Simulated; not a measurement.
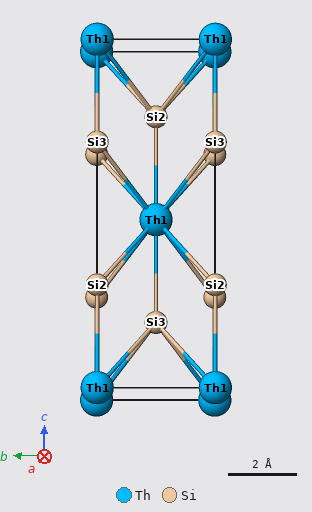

Starting structure of a crystal of ThSi₂ (built on the MoSi2 type) (coarse preliminary run). A ball-and-stick model of the conventional cell (2 times the calculation's cell), seen from a free direction. Lengths and directions refer to the drawn axes.

Case: volume 20.922 Å^3/atom.

These are results of DFT PBEsol, scalar-relativistic, plane waves, PAW, not measurements.

The input:
```yaml
crystal:
  lattice:
    - [-1.7427397026, 1.7427397026, 5.1666106729]
    - [1.7427397026, -1.7427397026, 5.1666106729]
    - [1.7427397026, 1.7427397026, -5.1666106729]
  atoms:
    - { symbol: Th, position: [0.0, 0.0, 0.0] }
    - { symbol: Si, position: [0.2951518193, 0.2951518193, 0.0] }
    - { symbol: Si, position: [0.7048481807, 0.7048481807, 0.0] }
basis:
  ecutwfc: 420
  ecutrho_ratio: 4
kpoints:
  mp_grid: { grid: [8, 8, 8] }
hamiltonian:
  xc: pbesol
scf:
  occupations: { method: gaussian, width: 0.05 }
output:
  forces: true
  stress: true
  eigenvalues: true
relax:
  f_tol: 0.04
  max_steps: 40
  cell: { stress_tol: 0.4, fix: [volume] }
```

Where does the relaxation end?

The largest moves relative to the cell, 0.005 Å, are those of Si2 and Si3. Si2 goes along +c. Th stays in place. The drawn cell changes at constant volume: a = b 3.485 → 3.475 Å (−0.3 %), c 10.333 → 10.398 Å (+0.6 %). Near-neighbour distances that change, for instance: Th1–Si2 3.050 → 3.074 Å, Th1–Th1 3.485 → 3.475 Å. The space group stays I4/mmm (No. 139). Over 1 accepted move (3 points after the start) the energy falls by 0.9 meV per atom. The largest force component goes from 0.081 to 0.0011 eV/Å. Pressure: −5.02 GPa at the start and −5.29 GPa at the end. The line search rejected the trial step at point 1 of the run. At 1 point the geometry stayed and the basis and grid were re-selected for the new cell (energy shift of less than 0.05 meV per atom at most each time). The run took of the order of 23 core-seconds on a shared host.

History of the run:

```
step  E − E(0), meV/atom  largest force component, eV/Å  pressure, GPa                      note
   0                0.00                         0.0807          -5.02                          
   1                0.22                         0.0935          -5.55                  rejected
   2               -0.91                         0.0011          -5.29                          
   3               -0.91                         0.0011          -5.29  same geometry, new basis
```

Final geometry:

```
CELL_PARAMETERS angstrom
-1.73734 1.73734 5.19877
1.73734 -1.73734 5.19877
1.73734 1.73734 -5.19877
ATOMIC_POSITIONS crystal
Th 0.00000 0.00000 0.00000
Si 0.29568 0.29568 0.00000
Si 0.70432 0.70432 0.00000
```
